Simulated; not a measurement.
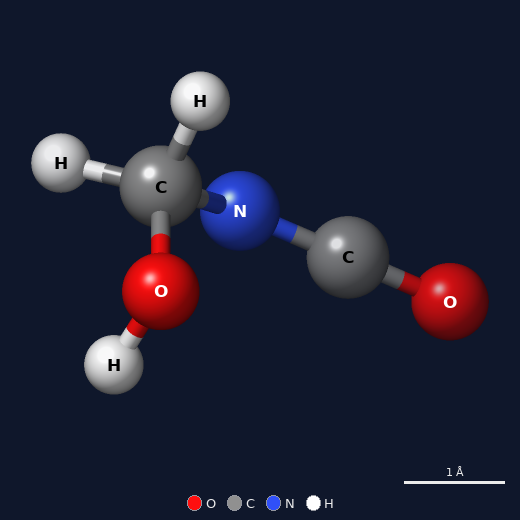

The picture shows the input geometry.

Input file:

```yaml
crystal:
  periodic: [false, false, false]
  atoms:
    - {symbol: O, position_ang: [-0.468767, -1.505286, 2.302047]}
    - {symbol: C, position_ang: [-0.112681, -1.131676, 1.258792]}
    - {symbol: N, position_ang: [0.258984, -0.872390, 0.144749]}
    - {symbol: C, position_ang: [0.447107, 0.350669, -0.591468]}
    - {symbol: O, position_ang: [-0.592765, 1.263897, -0.431931]}
    - {symbol: H, position_ang: [1.351310, 0.850000, -0.237279]}
    - {symbol: H, position_ang: [0.588788, 0.071444, -1.639166]}
    - {symbol: H, position_ang: [-1.379674, 0.916143, -0.861643]}
basis:
  gaussian: {orbitals: def2-SVP}
hamiltonian: {xc: {name: revPBE}}
md: {timestep: 0.5 fs, n_steps: 50, ensemble: nvt_nose_hoover, temperature: 300, initial_velocities: maxwell_boltzmann, seed: 54}
```

Command:

```sh
dft run in.yaml --threads 2 --pin off --events-out ev --progress --plain --max-ram 4352MiB
```

What the program printed (its end):

```
mean field -7698.63241502 eV, -282.9195229313 hartree, gradient 1.8e-5 eV, S^2 0.000000; 1 other end points of the search recorded, 0 dependent functions left out
the calculation of the forces begins
reference -7698.63244634 eV, -282.9195240825 hartree; 19, 19 occupied and 66, 66 virtual orbitals, 948 factors
md step    50: t =    25.00 fs  T =   236.1 K  F+E_penalty+E_count = -7698.63241502 eV  E_kin = 0.183129 eV  conserved = -7698.45197169 eV  (29 SCF iters)
Total energy: -7698.63244634 eV, -282.9195240825 hartree
Atom 0 at    -0.467100    -1.559931     2.366544 Å, force    -0.004536     0.237223    -0.859871 eV/Å
Atom 1 at    -0.145406    -1.167895     1.284233 Å, force     0.461665     0.034311     0.297206 eV/Å
Atom 2 at     0.286374    -0.900331     0.160928 Å, force    -0.208530     1.133498    -0.133780 eV/Å
Atom 3 at     0.455839     0.399733    -0.637337 Å, force    -0.376229    -0.798207     0.729225 eV/Å
Atom 4 at    -0.603292     1.333715    -0.479821 Å, force     0.674038    -0.728511    -0.011097 eV/Å
Atom 5 at     1.439548     0.867155    -0.342143 Å, force    -0.662463    -0.116408    -0.013778 eV/Å
Atom 6 at     0.514248     0.054533    -1.687191 Å, force     0.225152    -0.028642    -0.125825 eV/Å
Atom 7 at    -1.347453     0.910284    -0.953749 Å, force    -0.109097     0.266737     0.117919 eV/Å
Dipole moment:     0.001758     0.172071    -0.536537 e Å
```

Self-consistency was reached.

The calculation behind this (8 atoms in its input) needed 55 s (wall time) on 2 threads of Arm Neoverse V1. The host was shared, so the time is rough. The program was a development build.
